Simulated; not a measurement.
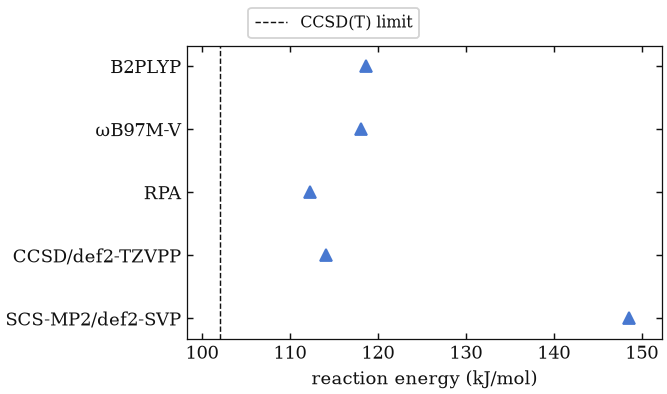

Electronic reaction energy of CH₅B₂F (CBBF) + InNH₄ ([NH2][InH2]) → CH₈B₂InN (CB[BH][InH][NH2]) + HF (F) (SMILES in brackets) at several levels (functionals in def2-TZVPP unless a basis is named), isolated molecules at PBE0-D4 triple-zeta geometries, minima by their frequencies, no zero-point or thermal terms. The line is frozen-core CCSD(T) at the basis limit (MP2 extrapolated from triple and quadruple zeta, plus CCSD(T) less MP2 in a smaller set). B2PLYP and RPA hold a correlation term that converges slowly with the basis, so part of the distance to the limit is basis error. No dispersion term is added to B2PLYP. The distance of CCSD/def2-TZVPP and SCS-MP2/def2-SVP to the limit includes basis error. Core potentials past Kr. The limit lies 6.9 kJ/mol from CCSD(T)/def2-TZVPP, so the line itself is uncertain by a part of that.

What do zero-point energy and temperature add?

Zero-point change 2.1 kJ/mol; at 298.15 K and 1 bar the CCSD(T) limit plus thermal terms gives an enthalpy of reaction of 108.6 and a free energy of 108.4 kJ/mol (harmonic PBE0-D4 modes, ideal gas).

Which level comes closest to the line (CCSD(T) limit), and which misses most?

Closest RPA (112.3 kJ/mol), against 102.1 kJ/mol; farthest SCS-MP2/def2-SVP (148.5 kJ/mol).

Note: outer-core shells are correlated without core-valence functions, which makes the correlated values less sure; spin-orbit coupling is left out, and with In it can shift these values; one conformer of each flexible molecule.
